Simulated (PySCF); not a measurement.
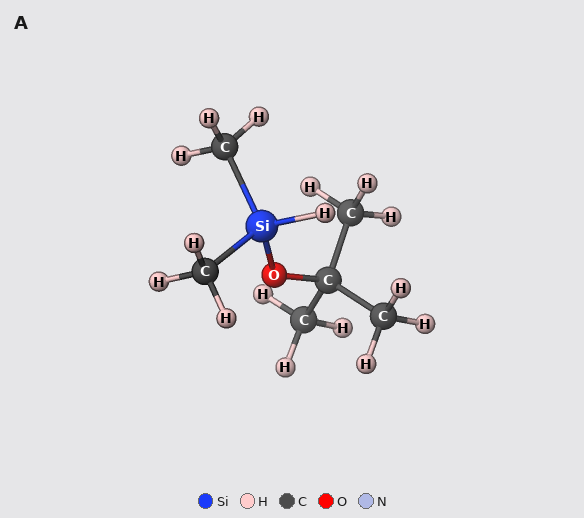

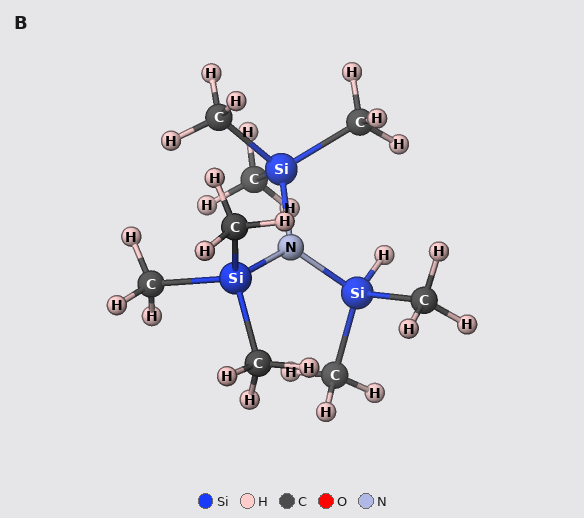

Two related species, optimised with PBE0-D3(BJ)/def2-SVP; properties computed with PySCF 2.14.0. Both: charge 0, singlet.

What are A and B?

Answer. A is SiHMe2(OtBu) (C[SiH](C)OC(C)(C)C), B is SiHMe2(N(SiMe3)2) (C[SiH](C)N([Si](C)(C)C)[Si](C)(C)C).

Compare them. With B3LYP/pcSseg-1: dipole moment (D), HOMO–LUMO gap (eV), HOMO energy (Kohn–Sham orbital) (eV). With B3LYP/def2-SVPD: lowest vertical singlet excitation (eV), mean static polarisability (bohr³).

```csv
quantity,A,B
dipole moment (D),0.71,0.47
HOMO–LUMO gap (eV),8.30,7.14
HOMO energy (Kohn–Sham orbital) (eV),−7.35,−6.58
lowest vertical singlet excitation (eV),6.91,5.98
mean static polarisability (bohr³),104.9,179.1
```

Each is one conformer, and no frequency run is at hand to confirm it as a minimum.

Timing: 6 timed runs behind this (inputs of 24 to 37 atoms) took 24 s to 8.5 min of wall time each (median 83 s), on 2 threads of Intel Xeon 6975P-C or Intel Xeon at 2.6 GHz. The hosts were shared with other jobs, which can slow a run.
